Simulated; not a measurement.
# Be7Br: what a guessed cell relaxes into, part 2 of 2

The task: take a trial cell of Be7Br to zero force and stress.

DFT PBE, scalar-relativistic, plane waves, PAW. The steps go on from the part before.

## Step 4: Full relaxation

The end of the coarse run is made exact in the group found at a tolerance of 0.06 Å and reduced to its primitive cell.

The input, input.yaml:

```yaml
crystal:
  lattice:
    - [0.0, 3.4865118746, 3.4865118746]
    - [3.4865118746, 0.0, 3.4865118746]
    - [3.4865118746, 3.4865118746, 0.0]
  atoms:
    - { symbol: Be, position: [0.5, 0.0, 0.0] }
    - { symbol: Be, position: [0.0, 0.5, 0.5] }
    - { symbol: Be, position: [0.0, 0.5, 0.0] }
    - { symbol: Be, position: [0.5, 0.0, 0.5] }
    - { symbol: Be, position: [0.0, 0.0, 0.5] }
    - { symbol: Be, position: [0.5, 0.5, 0.0] }
    - { symbol: Be, position: [0.5, 0.5, 0.5] }
    - { symbol: Br, position: [0.0, 0.0, 0.0] }
basis:
  ecutwfc: 420
kpoints:
  mp_grid: { grid: [10, 10, 10] }
hamiltonian:
  xc: pbe
scf:
  occupations: { method: gaussian, width: 0.1 }
output:
  forces: true
  stress: true
  eigenvalues: true
  write_density: true
  write_potential: true
  elf: true
  volumetric_format: npy
relax:
  adjacent_minimum: "off"
  f_tol: 0.01
  max_steps: 80
  cell: { stress_tol: 0.05 }
```

Command:

```console
dft run input.yaml --threads 1 --pin off --max-ram 2048MiB --backend cpu --events-out ev --progress --plain --runs-dir out
```

What it wrote:

```text
Warning: RAYON_NUM_THREADS=1 ignored (pool sized by the plan → 1); use --threads N
Engine: dft, x86_64-unknown-linux-gnu
Pseudopotentials: kind: paw
Pseudopotential: Be, paw, valence charge 2, recommended cutoff 420 eV (normal), Be.paw
Pseudopotential: Br, paw, valence charge 7, recommended cutoff 420 eV (normal), Br.paw
Functional definition: PBE
  parameter kappa = 0.804
  parameter beta = 0.06672455060314922
  exchange = pbe_x(kappa = kappa, mu = beta*pi^2/3)
  correlation = pbe_c(beta = beta)
Crystal: 8 atoms, lattice volume = 84.762 Å³
Basis set: ecut = 420 eV, 1639 PW (Γ), exchange–correlation on 72×72×72 points (8 copies of the dense FFT grid, shifted against one another)
Bands: 19, of which v1, the nominal top of the filled ones, is band 11 counted from 1 (10 counted from 0)
Symmetry: 48 space group operations
Space group: Fm-3m (ITA 225), of the structure as read, at distance tolerance 4.4e-5 Å
k-points: 47 of 1000
Non-local potential: Be, projectors of the file, l = 0: 2, l = 1: 2, l = 2: 1
Non-local potential: Br, projectors of the file, l = 0: 2, l = 1: 2, l = 2: 2
PAW form: soft (Blöchl's): semilocal exchange-correlation on the pseudo side does not see the compensation charge
PAW one-centre angular grid: Be, 110 points (default); XC on 64 Gauss nodes
PAW one-centre angular grid: Br, 110 points (default); XC on 64 Gauss nodes
Initial density: superposition of atomic densities (neutral atoms: chi_scale 0, normalization atom), corrected by the library's trained network
Initial wavefunctions: pseudopotential atomic-orbital guess
Functional: x = pbe(κ = 0.804, μ = 0.2195149727645171), c = pbe(β = 0.06672455060314922)
SCF iter   1: F=—  HF=-3426.743732 eV  |F-HF|=—  |Δ(HF+E_count)|=         —  Δρ=4.96e-3  dr2=3.67e-2  ethr=1.77e-3  ⟨swp⟩=6.4  Hψ=5327  notcnv=0  defer=1
preconditioner: auto → Kerker (q_TF=auto, 2.162 Å⁻¹)  [metal: Δε(μ)=0.042 eV  Ē_g=8.336 eV  σ=0.100 eV  W_gap=0.23  n_scr=14 (ndim 8)  ℏωp=17.6 eV  f_vac=0.000  D(μ)=2.63/eV (n_scr^D=14)]
SCF iter   2: F=—  HF=-3426.737591 eV  |F-HF|=—  |Δ(HF+E_count)|=   6.14e-3  Δρ=3.25e-3  dr2=1.50e-2  ethr=1.75e-4  ⟨swp⟩=1.0  Hψ=1269  notcnv=0  defer=2
SCF iter   3: F=—  HF=-3426.733171 eV  |F-HF|=—  |Δ(HF+E_count)|=   4.42e-3  Δρ=2.35e-4  dr2=5.82e-5  ethr=7.13e-5  ⟨swp⟩=2.3  Hψ=1161  notcnv=0  defer=2
SCF iter   4: F=—  HF=-3426.733079 eV  |F-HF|=—  |Δ(HF+E_count)|=   9.21e-5  Δρ=9.64e-5  dr2=9.75e-6  ethr=2.77e-7  ⟨swp⟩=2.2  Hψ=1246  notcnv=0  defer=2
SCF iter   5: F=—  HF=-3426.733078 eV  |F-HF|=—  |Δ(HF+E_count)|=   1.26e-6  Δρ=1.13e-5  dr2=1.16e-7  ethr=4.64e-8  ⟨swp⟩=2.3  Hψ=1143  notcnv=0  defer=2
SCF iter   6: F=-3426.733078 eV  HF=-3426.733078 eV  |F-HF|=2.58e-9  |Δ(HF+E_count)|=   4.53e-9  Δρ=1.99e-6  dr2=4.73e-9  ethr=4.76e-10  ⟨swp⟩=12.7  Hψ=6542  notcnv=0
SCF 1 converged in 6 iterations: F = -3426.733078 eV  dr2 = 4.73e-9
relax step   1: F+E_penalty+E_count = -3426.73307772 eV  Δ(F+E_penalty+E_count) = +0.000e0 eV  max|allowed force component| = 7.071e-30 eV/Å  Δτ_max = 0.0000 Å  P = -0.482 GPa  Ω = 84.762 Å³  (6 SCF iters, dr2 threshold 1.00e-7 eV, accepted)
Crystal: 8 atoms, lattice volume = 84.342 Å³
Initial density: handed on by an earlier stage of this run
Initial wavefunctions: those handed on with the density
iter 1 solved again at ethr=2.39e-6 eV; its pass at ethr=3.10e-3 eV (dr2=5.02e-4 eV) is discarded
SCF iter   1: F=—  HF=-3426.734126 eV  |F-HF|=—  |Δ(HF+E_count)|=         —  Δρ=4.46e-4  dr2=5.03e-4  ethr=2.39e-6  ⟨swp⟩=1.4  Hψ=4497  notcnv=0
preconditioner: auto → Kerker (q_TF=auto, 2.164 Å⁻¹)  [metal: Δε(μ)=0.034 eV  Ē_g=8.352 eV  σ=0.100 eV  W_gap=0.19  n_scr=14 (ndim 8)  ℏωp=17.6 eV  f_vac=0.000  D(μ)=2.55/eV (n_scr^D=14)]
SCF iter   2: F=—  HF=-3426.733936 eV  |F-HF|=—  |Δ(HF+E_count)|=   1.90e-4  Δρ=2.25e-4  dr2=1.36e-4  ethr=2.39e-6  ⟨swp⟩=1.0  Hψ=893  notcnv=0
SCF iter   3: F=—  HF=-3426.733891 eV  |F-HF|=—  |Δ(HF+E_count)|=   4.57e-5  Δρ=4.45e-5  dr2=1.68e-6  ethr=6.50e-7  ⟨swp⟩=2.5  Hψ=1285  notcnv=0
SCF iter   4: F=-3426.733890 eV  HF=-3426.733890 eV  |F-HF|=1.57e-8  |Δ(HF+E_count)|=   5.70e-7  Δρ=4.66e-6  dr2=2.54e-8  ethr=2.76e-9  ⟨swp⟩=11.1  Hψ=6612  notcnv=0
SCF 2 converged in 4 iterations: F = -3426.733890 eV  dr2 = 2.54e-8
relax step   2: F+E_penalty+E_count = -3426.73389003 eV  Δ(F+E_penalty+E_count) = -8.123e-4 eV  max|allowed force component| = 1.092e-30 eV/Å  Δτ_max = 0.0000 Å  P = -0.074 GPa  Ω = 84.342 Å³  energy of the carried Pulay correction = +8.217e-5 eV  (4 SCF iters, dr2 threshold 5.80e-7 eV, accepted)
Crystal: 8 atoms, lattice volume = 84.267 Å³
iter 1 solved again at ethr=8.30e-8 eV; its pass at ethr=3.10e-3 eV (dr2=1.74e-5 eV) is discarded
SCF iter   1: F=—  HF=-3426.733992 eV  |F-HF|=—  |Δ(HF+E_count)|=         —  Δρ=8.34e-5  dr2=1.75e-5  ethr=8.30e-8  ⟨swp⟩=1.0  Hψ=4466  notcnv=0
preconditioner: auto → Kerker (q_TF=auto, 2.164 Å⁻¹)  [metal: Δε(μ)=0.033 eV  Ē_g=8.359 eV  σ=0.100 eV  W_gap=0.18  n_scr=14 (ndim 8)  ℏωp=17.6 eV  f_vac=0.000  D(μ)=2.56/eV (n_scr^D=14)]
SCF iter   2: F=—  HF=-3426.733924 eV  |F-HF|=—  |Δ(HF+E_count)|=   6.83e-5  Δρ=4.25e-5  dr2=4.81e-6  ethr=8.30e-8  ⟨swp⟩=1.0  Hψ=893  notcnv=0
SCF iter   3: F=—  HF=-3426.733922 eV  |F-HF|=—  |Δ(HF+E_count)|=   1.51e-6  Δρ=8.59e-6  dr2=6.08e-8  ethr=2.29e-8  ⟨swp⟩=2.5  Hψ=1267  notcnv=0
SCF iter   4: F=-3426.733922 eV  HF=-3426.733922 eV  |F-HF|=7.16e-10  |Δ(HF+E_count)|=   1.98e-8  Δρ=9.28e-7  dr2=1.06e-9  ethr=6.49e-11  ⟨swp⟩=8.0  Hψ=4474  notcnv=0
SCF 3 converged in 4 iterations: F = -3426.733922 eV  dr2 = 1.06e-9
relax step   3: F+E_penalty+E_count = -3426.73392212 eV  Δ(F+E_penalty+E_count) = -3.209e-5 eV  max|allowed force component| = 6.861e-31 eV/Å  Δτ_max = 0.0000 Å  P = +0.001 GPa  Ω = 84.267 Å³  energy of the carried Pulay correction = +9.700e-5 eV  (4 SCF iters, dr2 threshold 1.36e-8 eV, accepted)
Initial wavefunctions: pseudopotential atomic-orbital guess (no wavefunctions were taken with the density)
iter 1 solved again at ethr=2.03e-7 eV; its pass at ethr=3.10e-3 eV (dr2=4.27e-5 eV) is discarded
SCF iter   1: F=—  HF=-3426.733903 eV  |F-HF|=—  |Δ(HF+E_count)|=         —  Δρ=3.38e-6  dr2=1.64e-9  ethr=2.03e-7  ⟨swp⟩=3.7  Hψ=7838  notcnv=0
eigensolver tolerance schedule: the retry pair's looser diagonalisation over-reported the residual by 25961.67 of it (diagonalisation noise at an unbounded share of the residual, at the tolerance the schedule requests for it); recorded, not acted on — ethr = c·dr2/N_el stays at c = 1.0e-1
SCF iter   2: F=—  HF=-3426.733838 eV  |F-HF|=—  |Δ(HF+E_count)|=   6.52e-5  Δρ=1.87e-6  dr2=6.73e-10  ethr=7.83e-12  ⟨swp⟩=3.7  Hψ=2067  notcnv=0
SCF iter   3: F=-3426.733838 eV  HF=-3426.733838 eV  |F-HF|=0.00e0  |Δ(HF+E_count)|=   2.13e-9  Δρ=1.68e-7  dr2=1.62e-11  ethr=1.00e-12  ⟨swp⟩=7.0  Hψ=5705  notcnv=0
SCF 4 converged in 3 iterations: F = -3426.733838 eV  dr2 = 1.62e-11
relax step   4: F+E_penalty+E_count = -3426.73383792 eV  Δ(F+E_penalty+E_count) = +8.419e-5 eV  max|allowed force component| = 7.170e-31 eV/Å  Δτ_max = 0.0000 Å  P = -0.000 GPa  Ω = 84.267 Å³  stress off target by 2.91e-4 GPa  SCF on the basis re-selected at this cell (its energy is not comparable with the rows above)  (3 SCF iters)
basis re-selected at this cell: Δ(F+E_penalty+E_count) = +8.419e-5 eV, ΔP = -0.001 GPa vs the last step (what re-selecting the basis moved, of the pressure what is left beyond the Pulay correction that the steps carried, after the strain that the cell walked since its last selection, with what the two solves' SCF thresholds leave and, on support functions, any second-order correction that the steps lacked; it is no measure of the basis error at this ecutwfc). This SCF's stress stands 2.91e-4 GPa from its target on what of the cell is left free (relax.cell.stress_tol is 5.00e-2 GPa) and its largest allowed force component is 7.17e-31 eV/Å (relax.f_tol is 1.00e-2 eV/Å): within both
SCF converged after 3 iterations
Free energy (F): -3426.733838 eV
Harris-Foulkes:  -3426.733838 eV  (|F-HF|=0.00e0)
Internal energy: -3426.721020 eV  (E = F + TS)
E sigma→0 (E₀):  -3426.727429 eV
Entropy (-TS):   -0.012818 eV (-1.602 meV/atom)
Fermi energy:    8.278457 eV
--- Per-component energies (eV) ---
  E_band       = 36.154451
  E_kinetic    = 265.486564
  E_local      = -176.660300  (includes V_loc(G=0)·N_el)
  E_nonlocal   = 103.173885
  E_hartree    = 54.149057
  E_xc         = -397.185954
  E_vxc        = -242.381134  (∫ρ·V_xc dr)
  E_paw        = -2663.805012  (= ΣΔE_a)
  E_vpaw       = -21.762688  (= ΣTr[D̂ρ^β])
  E_aug_tail   = -0.000004  (compensation charges beyond the density's cutoff)
  E_ewald      = -611.879256
  E_smearing   = -0.012818  (= −TS)
  E_closure    = 0.000000  (closes the sum)
  Σ components = -3426.733838   (vs F -3426.733838, Δ=0.00e0)
--- Forces (eV/Å), atoms counted from 1 ---
  atom   1  Be     0.00000000    -0.00000000     0.00000000
  atom   2  Be     0.00000000    -0.00000000     0.00000000
  atom   3  Be     0.00000000    -0.00000000     0.00000000
  atom   4  Be     0.00000000    -0.00000000    -0.00000000
  atom   5  Be     0.00000000     0.00000000    -0.00000000
  atom   6  Be     0.00000000    -0.00000000    -0.00000000
  atom   7  Be     0.00000000    -0.00000000    -0.00000000
  atom   8  Br    -0.00000000     0.00000000    -0.00000000
  max |Σ_I F_I| component: 1.63e-30 eV/Å
--- Stress (GPa, compression-positive) ---
       -0.000291      -0.000000      -0.000000
       -0.000000      -0.000291      -0.000000
       -0.000000       0.000000      -0.000291
  P = ⅓ Tr σ = -0.0003 GPa (-0.003 kbar)
--- Band table (eV; the first three rows and the last of 47) ---
  k-point 0: bands = ["-11.0723", "-0.3954", "-0.3954", "-0.3954", "0.2564", "3.9434", "5.4234", "5.4234", "5.4234", "6.7333", "6.7333", "6.7333", "9.6841", "9.6841", "10.1078", "12.6233", "12.6233", "12.6233", "15.1793"]
  k-point 1: bands = ["-11.0668", "-0.7830", "-0.3902", "-0.3902", "0.7261", "3.7701", "5.1864", "5.2817", "5.2817", "6.8555", "6.8555", "7.2988", "9.9410", "9.9410", "10.3598", "12.0426", "12.5439", "12.5439", "14.7783"]
  k-point 2: bands = ["-11.0523", "-1.2705", "-0.3763", "-0.3763", "1.3890", "3.5120", "4.8680", "4.9773", "4.9773", "7.1778", "7.1778", "8.4518", "10.5597", "10.5985", "10.5985", "11.2674", "12.1760", "12.1760", "14.2574"]
  k-point 46: bands = ["-10.9955", "-1.4259", "-1.1232", "-0.8716", "2.4098", "3.5075", "4.3650", "4.5159", "7.0140", "7.6008", "8.2001", "8.4610", "9.8477", "11.1770", "11.6181", "12.1329", "13.4425", "13.7220", "13.9187"]
--- Relaxed structure (3 steps of the walk, 3 accepted, 1 SCFs on fresh bases) ---
  F+E_penalty+E_count = -3426.73383792 eV   max|allowed force component| = 7.170e-31 eV/Å   (the final SCF, on the basis selected at the relaxed cell)
  cell:  # Å, volume = 84.2667 Å³
    - [-1.1942278202099045e-35, 3.479702090644822, 3.479702090644822]
    - [3.479702090644822, 3.3438378965877316e-35, 3.479702090644822]
    - [3.479702090644822, 3.479702090644822, 1.6161883166840702e-34]
  atoms:
    - { symbol: Be, position: [0.5, 0.0, 0.0] }
    - { symbol: Be, position: [0.0, 0.5, 0.5] }
    - { symbol: Be, position: [0.0, 0.5, 0.0] }
    - { symbol: Be, position: [0.5, 0.0, 0.5] }
    - { symbol: Be, position: [1.276236412281465e-35, 1.276236412281465e-35, 0.5] }
    - { symbol: Be, position: [0.5, 0.5, 0.0] }
    - { symbol: Be, position: [0.5, 0.5, 0.5] }
    - { symbol: Br, position: [1.6679724210189934e-34, -1.0004957471485248e-34, -8.983603078278315e-35] }
```

Wall time 9.6 s (1 thread of Intel Xeon 6975P-C (Granite Rapids), shared host); peak memory 0.46 GiB.

The steps of the relaxation:

| step | energy from step 1 (eV/cell) | largest force component (eV/Å) | pressure (GPa) | volume (Å³) |
| --- | --- | --- | --- | --- |
| 1 | 0.0000 | 0.0000 | -0.48 | 84.76 |
| 2 | -0.0008 | 0.0000 | -0.07 | 84.34 |
| 3 | -0.0008 | 0.0000 | 0.00 | 84.27 |
| 4 | -0.0008 | 0.0000 | 0.00 | 84.27 |

Step 1 is the start. Step 4 repeats the geometry before it on a plane-wave basis chosen anew for that cell, so its energy need not be comparable with the rows above.

Lengths and angles in the start's conventional setting:

|  | before | after | change |
| --- | --- | --- | --- |
| a (Å) | 6.973 | 6.959 | -0.2 % |
| b (Å) | 6.973 | 6.959 | -0.2 % |
| c (Å) | 6.973 | 6.959 | -0.2 % |
| volume (Å³/atom) | 10.60 | 10.53 | -0.6 % |
| shortest distance (Å) | 2.465 | 2.461 | -0.2 % |
| space group (0.01 Å) | Fm-3m | Fm-3m | same |

Forces and stress were held to the start's 48 operations: a distortion of lower symmetry was not tested.

Axes a, b and c in the maps are those of this run's conventional cell (a, b, c = 6.959, 6.959, 6.959 Å).

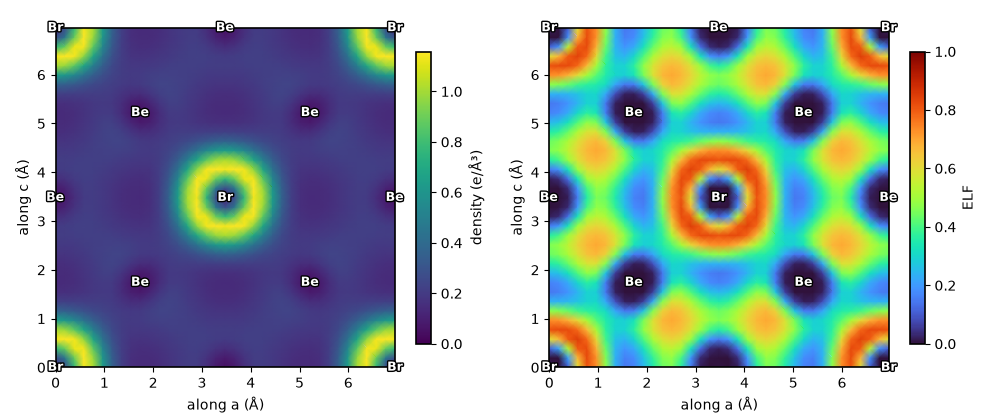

Density (left) and ELF (right) in a lattice plane of the grid's cell (edges 6.96 and 6.96 Å, at 0.000 of the third edge), which holds Be and Br. Only atoms in the plane are labelled. Both are smooth fields of the valence electrons: close to the nuclei they are not physical.

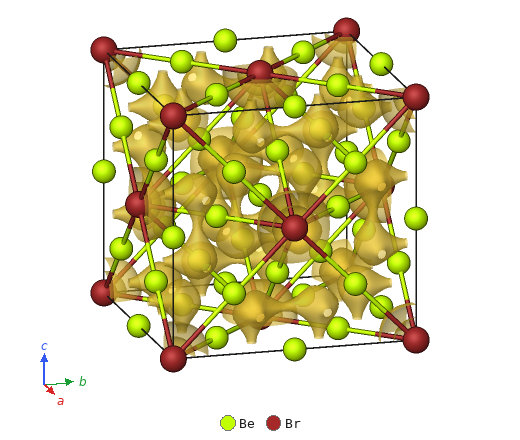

Surface of ELF = 0.68, drawn in one cell.

Maxima of ELF outside the ion cores: 0.85 in the shell around Br, 0.8 Å from Br; 0.74 between the atoms, 1.5 Å from Be.

## Step 5: Results

This closing draws on all 2 parts. Changes of volume or cell count from the first structure of part 1.

| quantity | value |
| --- | --- |
| symmetry at the end (tolerance 0.05 Å) | space group Fm-3m (No. 225) |
| conventional cell | a = 6.959 Å, b = 6.959 Å, c = 6.959 Å, α = 90.00°, β = 90.00°, γ = 90.00° |
| volume | 10.53 Å³/atom |
| energy over the elements | +0.73 eV/atom |
| gap on the mesh | none (metal) |

What this shows: The space group Fm-3m (No. 225) is kept, and the volume per atom shrinks by 18.3 % from the first guess. The formation energy is positive, so the separate elements lie lower. No finished test with a distortion of lower symmetry is shown, so the end may be a saddle point. The final runs have no spin polarisation, so no magnetic state was tried and one may lie lower.
